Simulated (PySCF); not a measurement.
CH$_{2}$F$_{2}$: geometry relaxation

CH$_{2}$F$_{2}$, SMILES FCF, computed with PBE/def2-TZVP, RKS (PySCF 2.14.0).

The geometry comes from this level: PBE0-D4/def2-TZVP symmetrised.

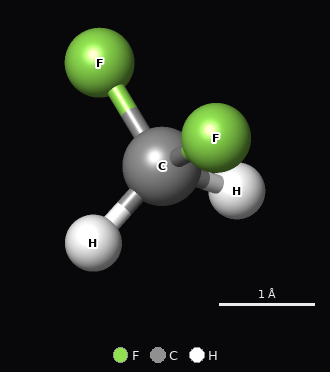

Figure 1. The starting structure (ball-and-stick view, seen at a tilt). Bond lengths as drawn: C–F 1.35 Å and C–H 1.09 Å.

Input (calc.py):
```python
import numpy
from pyscf import gto, dft, symm
from pyscf.hessian import thermo
from pyscf.geomopt.geometric_solver import kernel as optimise

molecule = gto.M(
    atom='''
F     -2.045351     0.362928     0.431581
C      0.002001    -0.030324    -1.043526
F      2.043639    -0.337027     0.459767
H     -0.286828    -1.761448    -2.134242
H      0.295207     1.634577    -2.231810
''',
    charge=0,
    max_memory=1860,
    verbose=3,
    basis='def2-tzvp',
    unit='bohr',
)

mf = dft.RKS(molecule, xc='pbe')
mf.conv_tol = 1e-10
mf.grids.level = 4
converged, mol_eq = optimise(mf, maxsteps=80)
print('converged:', converged)
print(mol_eq.tostring())

mf.reset(mol_eq)
molecule = mol_eq
mf.kernel()
e_final = mf.e_tot
print('Final energy', e_final)
hess = mf.Hessian().kernel()
modes = thermo.harmonic_analysis(molecule, hess)
print('frequencies (1/cm)', numpy.round(modes['freq_wavenumber'], 1))
symm.geom.TOLERANCE = 1e-3  # for the symmetry number
th = thermo.thermo(mf, modes['freq_au'], 298.15, 101325)
thermo.dump_thermo(molecule, th)
```

Hardware: 1 thread of Arm Neoverse V1, 24 GiB of memory available, shared host.

Command:
```bash
OMP_NUM_THREADS=1 python calc.py
```

Log:
```
#|     Arguments passed to driver run_optimizer():      |#
customengine              <pyscf.geomopt.geometric_solver.PySCFEngine object>
maxiter                   80
----------------------------------------------------------
Custom engine selected.
Bonds will be generated from interatomic distances less than 1.20 times sum of covalent radii
15 internal coordinates being used (instead of 15 Cartesians)
Internal coordinate system (atoms numbered from 1):
Distance 1-2
Distance 2-3
Distance 2-4
Distance 2-5
Angle 1-2-3
Angle 1-2-4
Angle 1-2-5
Angle 3-2-4
Angle 3-2-5
Angle 4-2-5
Translation-X 1-5
Translation-Y 1-5
Translation-Z 1-5
Rotation-A 1-5
Rotation-B 1-5
Rotation-C 1-5
<class 'geometric.internal.Distance'> : 4
<class 'geometric.internal.Angle'> : 6
<class 'geometric.internal.TranslationX'> : 1
<class 'geometric.internal.TranslationY'> : 1
<class 'geometric.internal.TranslationZ'> : 1
<class 'geometric.internal.RotationA'> : 1
<class 'geometric.internal.RotationB'> : 1
<class 'geometric.internal.RotationC'> : 1
> ===== Optimization Info: ====
> Job type: Energy minimization
> Maximum number of optimization cycles: 80
> Initial / maximum trust radius (Angstrom): 0.100 / 0.300
> Convergence Criteria:
> Will converge when all 5 criteria are reached:
>  |Delta-E| < 1.00e-06
>  RMS-Grad  < 3.00e-04
>  Max-Grad  < 4.50e-04
>  RMS-Disp  < 1.20e-03
>  Max-Disp  < 1.80e-03
> === End Optimization Info ===

Geometry optimization cycle 1
Cartesian coordinates (Angstrom)
 Atom        New coordinates             dX        dY        dZ
   F  -1.082353   0.192053   0.228383    0.000000  0.000000  0.000000
   C   0.001059  -0.016047  -0.552210    0.000000  0.000000  0.000000
   F   1.081447  -0.178347   0.243298    0.000000  0.000000  0.000000
   H  -0.151783  -0.932118  -1.129392    0.000000  0.000000  0.000000
   H   0.156217   0.864981  -1.181023    0.000000 -0.000000  0.000000
converged SCF energy = -238.85103434456
--------------- RKS_Scanner gradients ---------------
         x                y                z
0 F     0.0131900303    -0.0025086901    -0.0082151850
1 C    -0.0000179366     0.0002589856     0.0089383181
2 F    -0.0131787669     0.0020310568    -0.0084006088
3 H     0.0008507859     0.0051221478     0.0036923835
4 H    -0.0008649459    -0.0048986315     0.0039798790
----------------------------------------------
cycle 1: E = -238.851034345  dE = -238.851  norm(grad) = 0.0256374
Step    0 : Gradient = 1.147e-02/1.576e-02 (rms/max) Energy = -238.8510343446
Hessian Eigenvalues: 5.00000e-02 5.00000e-02 5.00000e-02 ... 3.44142e-01 5.47143e-01 5.47144e-01

Geometry optimization cycle 2
Cartesian coordinates (Angstrom)
 Atom        New coordinates             dX        dY        dZ
   F  -1.098185   0.195190   0.233597   -0.015831  0.003136  0.005214
   C   0.001277  -0.016038  -0.550160    0.000218  0.000009  0.002051
   F   1.097864  -0.181332   0.248536    0.016417 -0.002985  0.005238
   H  -0.152873  -0.938521  -1.135336   -0.001091 -0.006402 -0.005944
   H   0.157606   0.870965  -1.187306    0.001390  0.005984 -0.006283
converged SCF energy = -238.851650468184
--------------- RKS_Scanner gradients ---------------
         x                y                z
0 F     0.0013314401    -0.0002913355    -0.0019960913
1 C    -0.0000113827     0.0001721174     0.0059049919
2 F    -0.0013353786     0.0001786495    -0.0020055696
3 H     0.0000047704    -0.0000245745    -0.0009545549
4 H    -0.0000083185    -0.0000295617    -0.0009552819
----------------------------------------------
cycle 2: E = -238.851650468  dE = -0.000616124  norm(grad) = 0.00695726
Step    1 : Displace = 1.226e-02/1.722e-02 (rms/max) Trust = 1.000e-01 (=) Grad = 3.111e-03/5.908e-03 (rms/max) E (change) = -238.8516504682 (-6.161e-04) Quality = 1.053
Hessian Eigenvalues: 4.99978e-02 5.00000e-02 5.00000e-02 ... 3.67340e-01 4.65066e-01 5.47143e-01

Geometry optimization cycle 3
Cartesian coordinates (Angstrom)
 Atom        New coordinates             dX        dY        dZ
   F  -1.096751   0.195249   0.235969    0.001434  0.000059  0.002372
   C   0.001494  -0.016234  -0.554822    0.000217 -0.000196 -0.004662
   F   1.097051  -0.181448   0.250601   -0.000813 -0.000116  0.002065
   H  -0.153434  -0.941311  -1.134969   -0.000561 -0.002791  0.000367
   H   0.158454   0.873696  -1.187065    0.000848  0.002730  0.000241
converged SCF energy = -238.851685770149
--------------- RKS_Scanner gradients ---------------
         x                y                z
0 F     0.0004668221    -0.0000897121    -0.0000852222
1 C    -0.0000048727     0.0000364001     0.0012239126
2 F    -0.0004814938     0.0000883051    -0.0000888519
3 H    -0.0000558931    -0.0003714106    -0.0005165688
4 H     0.0000549644     0.0003415130    -0.0005379289
----------------------------------------------
cycle 3: E = -238.85168577  dE = -3.5302e-05  norm(grad) = 0.00167243
Step    2 : Displace = 3.171e-03/4.740e-03 (rms/max) Trust = 1.414e-01 (+) Grad = 7.479e-04/1.224e-03 (rms/max) E (change) = -238.8516857701 (-3.530e-05) Quality = 1.095
Hessian Eigenvalues: 4.99444e-02 5.00000e-02 5.00000e-02 ... 3.44141e-01 4.43131e-01 5.47144e-01

Geometry optimization cycle 4
Cartesian coordinates (Angstrom)
 Atom        New coordinates             dX        dY        dZ
   F  -1.097414   0.195636   0.235272   -0.000663  0.000387 -0.000697
   C   0.001749  -0.016320  -0.555533    0.000255 -0.000086 -0.000711
   F   1.098430  -0.182071   0.249648    0.001378 -0.000623 -0.000953
   H  -0.153554  -0.941431  -1.133646   -0.000120 -0.000120  0.001323
   H   0.158907   0.873810  -1.185720    0.000453  0.000115  0.001346
converged SCF energy = -238.851688909456
--------------- RKS_Scanner gradients ---------------
         x                y                z
0 F    -0.0000296561    -0.0000004687     0.0000307371
1 C    -0.0000021392     0.0000025078     0.0000689255
2 F     0.0000167066     0.0000061393     0.0000368749
3 H    -0.0000032766    -0.0000409343    -0.0000691596
4 H    -0.0000019780     0.0000379728    -0.0000720519
----------------------------------------------
cycle 4: E = -238.851688909  dE = -3.13931e-06  norm(grad) = 0.000146183
Step    3 : Displace = 1.253e-03/1.407e-03 (rms/max) Trust = 2.000e-01 (+) Grad = 6.537e-05/8.147e-05 (rms/max) E (change) = -238.8516889095 (-3.139e-06) Quality = 1.077
Hessian Eigenvalues: 4.92953e-02 5.00000e-02 5.00000e-02 ... 3.44141e-01 4.56738e-01 5.47143e-01

Geometry optimization cycle 5
Cartesian coordinates (Angstrom)
 Atom        New coordinates             dX        dY        dZ
   F  -1.097068   0.195841   0.235311    0.000346  0.000205  0.000039
   C   0.001975  -0.016380  -0.555568    0.000227 -0.000060 -0.000035
   F   1.098729  -0.182458   0.249428    0.000299 -0.000387 -0.000220
   H  -0.153639  -0.941456  -1.133415   -0.000085 -0.000025  0.000232
   H   0.159311   0.873772  -1.185461    0.000404 -0.000038  0.000258
converged SCF energy = -238.851688947074
--------------- RKS_Scanner gradients ---------------
         x                y                z
0 F    -0.0000142263    -0.0000041617     0.0000012251
1 C    -0.0000033557     0.0000007143    -0.0000114448
2 F     0.0000013708     0.0000078957     0.0000064310
3 H     0.0000040638     0.0000008469     0.0000000143
4 H    -0.0000081783    -0.0000000055    -0.0000008004
----------------------------------------------
cycle 5: E = -238.851688947  dE = -3.76178e-08  norm(grad) = 2.35435e-05
```

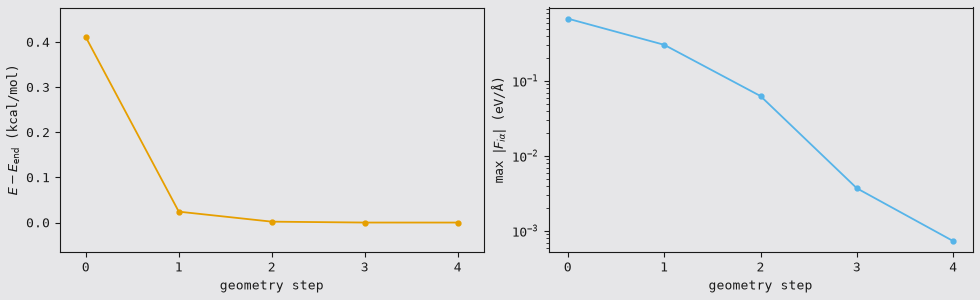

Figure 2. Progress of the relaxation, step by step (steps are counted from 0).

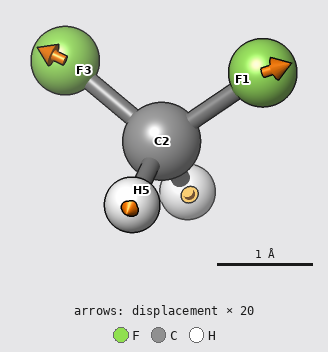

Figure 3. The starting structure with the displacements as orange arrows, magnified 20 times (ball-and-stick view, seen at a tilt). The two geometries are laid on each other by the best rigid fit. After 4 geometry steps the energy has fallen by 0.41 kcal/mol. The largest force component goes from 0.68 to 0.00073 eV/Å. The largest moves after the best rigid fit, 0.018 Å, are those of F1 and F3. By element the largest moves are F 0.018 Å, H 0.010 Å, C 0.004 Å. Distances before and after: C2–F3 1.351 → 1.371 Å, C2–H4 1.093 → 1.102 Å. (Atoms are counted from 1 in the order of the input.)

```
Step    4 : Displace = 1.598e-04/1.947e-04 (rms/max) Trust = 2.828e-01 (+) Grad = 1.053e-05/1.487e-05 (rms/max) E (change) = -238.8516889471 (-3.762e-08) Quality = 0.747
Hessian Eigenvalues: 4.92953e-02 5.00000e-02 5.00000e-02 ... 3.44141e-01 4.56738e-01 5.47143e-01
Converged! =D

converged: True
F          -1.09706835        0.19584108        0.23531131
C           0.00197529       -0.01638011       -0.55556822
F           1.09872895       -0.18245751        0.24942848
H          -0.15363949       -0.94145612       -1.13341484
H           0.15931103        0.87377191       -1.18546108
converged SCF energy = -238.851688947091
Final energy -238.85168894709085
frequencies (1/cm) [ 506.8 1038.4 1076.4 1141.3 1218.5 1401.7 1471.5 2961.7 3031.2]
temperature 298.1500 [K]
pressure 101325.00 [Pa]
Rotational constants [GHz] 48.74721 10.34057 9.05407
Symmetry number 2
Zero-point energy (ZPE) 0.03155 [Eh]   82825.988 [J/mol]
                           tot       elec      trans        rot        vib
Entropy [J/mol/K]       247.217      0.000    158.030     85.370      3.817
Cv [J/mol/K]             35.407      0.000     12.472     12.472     10.463
Cp [J/mol/K]             43.721      0.000     20.786     12.472     10.463
Internal energy [J/mol]                      3718.434   3718.434  83686.914
Internal energy [Eh]   -238.81698  -238.85169
Enthalpy [J/mol]                             6197.391   3718.434  83686.914
Enthalpy [Eh]          -238.81604
Gibbs free energy [J/mol]                  -40919.318 -21734.773  82548.939
Gibbs free energy [Eh] -238.84411
```

Trajectory as extended XYZ (Å, eV, eV/Å), 5 frames, from step=0 to step=4:
```
5
Properties=species:S:1:pos:R:3:forces:R:3 step=0 energy=-6499.46775
F    -1.0824    0.1921    0.2284   -0.6783   0.1290   0.4224
C     0.0011   -0.0160   -0.5522    0.0009  -0.0133  -0.4596
F     1.0814   -0.1783    0.2433    0.6777  -0.1044   0.4320
H    -0.1518   -0.9321   -1.1294   -0.0437  -0.2634  -0.1899
H     0.1562    0.8650   -1.1810    0.0445   0.2519  -0.2047
5
Properties=species:S:1:pos:R:3:forces:R:3 step=1 energy=-6499.48452
F    -1.0982    0.1952    0.2336   -0.0685   0.0150   0.1026
C     0.0013   -0.0160   -0.5502    0.0006  -0.0089  -0.3036
F     1.0979   -0.1813    0.2485    0.0687  -0.0092   0.1031
H    -0.1529   -0.9385   -1.1353   -0.0002   0.0013   0.0491
H     0.1576    0.8710   -1.1873    0.0004   0.0015   0.0491
5
Properties=species:S:1:pos:R:3:forces:R:3 step=2 energy=-6499.48548
F    -1.0968    0.1952    0.2360   -0.0240   0.0046   0.0044
C     0.0015   -0.0162   -0.5548    0.0003  -0.0019  -0.0629
F     1.0971   -0.1814    0.2506    0.0248  -0.0045   0.0046
H    -0.1534   -0.9413   -1.1350    0.0029   0.0191   0.0266
H     0.1585    0.8737   -1.1871   -0.0028  -0.0176   0.0277
5
Properties=species:S:1:pos:R:3:forces:R:3 step=3 energy=-6499.48556
F    -1.0974    0.1956    0.2353    0.0015   0.0000  -0.0016
C     0.0017   -0.0163   -0.5555    0.0001  -0.0001  -0.0035
F     1.0984   -0.1821    0.2496   -0.0009  -0.0003  -0.0019
H    -0.1536   -0.9414   -1.1336    0.0002   0.0021   0.0036
H     0.1589    0.8738   -1.1857    0.0001  -0.0020   0.0037
5
Properties=species:S:1:pos:R:3:forces:R:3 step=4 energy=-6499.48556
F    -1.0971    0.1958    0.2353    0.0007   0.0002  -0.0001
C     0.0020   -0.0164   -0.5556    0.0002   0.0000   0.0006
F     1.0987   -0.1825    0.2494   -0.0001  -0.0004  -0.0003
H    -0.1536   -0.9415   -1.1334   -0.0002   0.0000   0.0000
H     0.1593    0.8738   -1.1855    0.0004   0.0000   0.0000
```

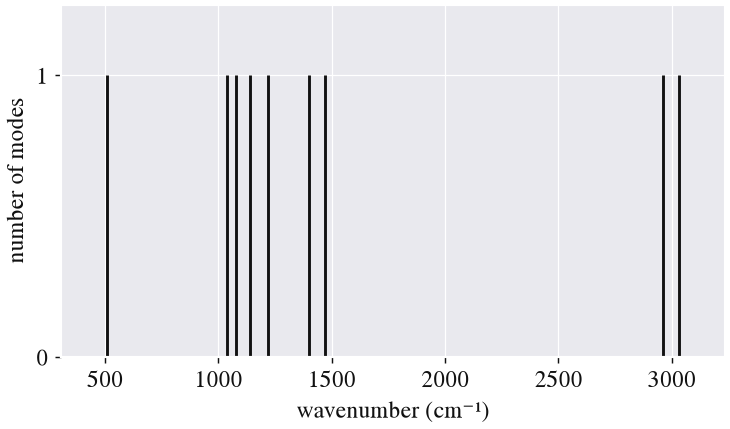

Figure 4. Harmonic vibrational wavenumbers from the force constants; neighbouring modes closer than 11 cm⁻¹ are counted in one stick. 9 modes from 507 to 3031 cm⁻¹, none imaginary.

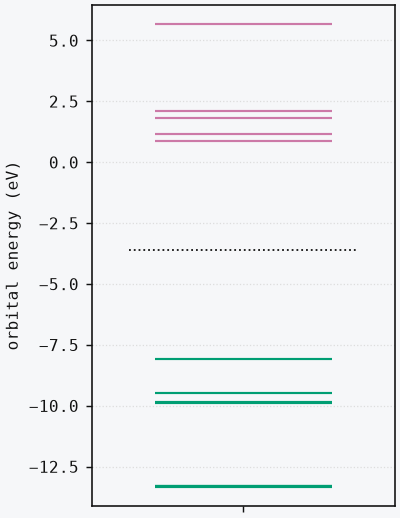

Figure 5. Orbital energies near the frontier; the dotted line parts filled from empty levels, and levels within 0.02 eV of each other stand side by side. Highest filled −8.10 eV, lowest empty 0.87 eV, 8.97 eV apart.

Summary:

| quantity | value |
| --- | --- |
| outcome | converged |
| total energy | −238.851689 hartree |
| basis functions | 105 |
| HOMO | −8.10 eV |
| LUMO | 0.87 eV |
| zero-point energy | 0.031547 hartree |
| dipole moment | 1.79 D |
| wavenumbers, lowest and highest | 507 and 3031 cm⁻¹ |
| wall time | 4 min |
| peak memory | 1.5 GiB |
